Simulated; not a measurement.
Input file:

```
crystal:
  periodic: [false, false, false]
  atoms:
    - {symbol: Al, position_ang: [0.457512, 0.925359, 0.516155]}
    - {symbol: C, position_ang: [0.513747, -0.685849, -0.877226]}
    - {symbol: C, position_ang: [-0.537391, -1.742520, -0.663557]}
    - {symbol: C, position_ang: [0.264343, 0.450168, -1.660008]}
    - {symbol: H, position_ang: [-0.096751, 1.828773, -0.781667]}
    - {symbol: C, position_ang: [-0.969150, 0.596698, 1.810927]}
    - {symbol: O, position_ang: [2.041751, 1.483442, 0.864449]}
    - {symbol: H, position_ang: [1.555210, -0.989593, -0.800272]}
    - {symbol: H, position_ang: [-0.413856, -2.260064, 0.290353]}
    - {symbol: H, position_ang: [-0.509716, -2.502692, -1.452597]}
    - {symbol: H, position_ang: [-1.540882, -1.309263, -0.665015]}
    - {symbol: H, position_ang: [1.084178, 0.970379, -2.142510]}
    - {symbol: H, position_ang: [-0.698173, 0.582275, -2.143738]}
    - {symbol: H, position_ang: [-0.827137, -0.350461, 2.338145]}
    - {symbol: H, position_ang: [-0.998935, 1.393202, 2.559507]}
    - {symbol: H, position_ang: [-1.946972, 0.563319, 1.323474]}
    - {symbol: H, position_ang: [2.622421, 1.046925, 1.483579]}
basis:
  gaussian: {orbitals: def2-TZVPP}
hamiltonian: {xc: pbe0, dispersion: d4}
output: {orbitals: {seedname: orbitals}}
```

Command:

```sh
dft run in.yaml --threads 2 --pin off --events-out ev --progress --plain --max-ram 32768MiB --backend cuda --devices 0, --max-vram 18GiB
```

A transition-state structure; geometry: PBE0-D4/def2-TZVP.

Level of theory: RKS PBE0-D4/def2-TZVPP.

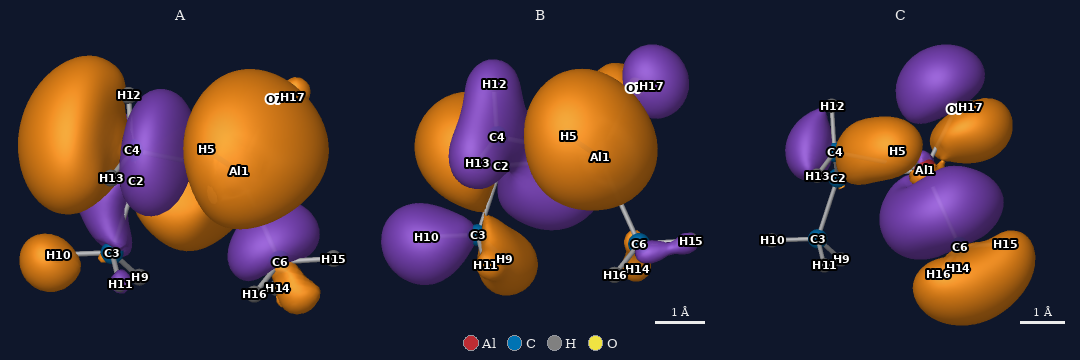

C$_{4}$H$_{11}$AlO. Three frontier orbitals at ±0.06 Å⁻³ᐟ² (orange and purple are the two phases), in no order.

> Order the three orbitals by energy and name them.

C is the HOMO−1 (−7.84 eV). It lies mainly on C6 (about 40 %), O7 (about 25 %) and Al1 (about 15 %). B is the HOMO (−6.41 eV). By Hirshfeld shares it lies mainly on C2 (about 30 %), H5 (about 20 %), Al1 (about 15 %) and C4 (about 10 %). A is the LUMO (−0.96 eV). Its weight (Hirshfeld) is mainly on C4 (about 30 %), Al1 (about 20 %), C2 (about 10 %) and H5 (about 10 %).

> What is the HOMO–LUMO gap?

5.45 eV between the orbital energies.

Run time: the PBE0-D4/def2-TZVPP run behind this (17 atoms in its input) took 5.5 s on one NVIDIA H100 GPU, with 2 threads of AMD EPYC 7R13. The host and GPU were shared with other jobs. The program was a development build.
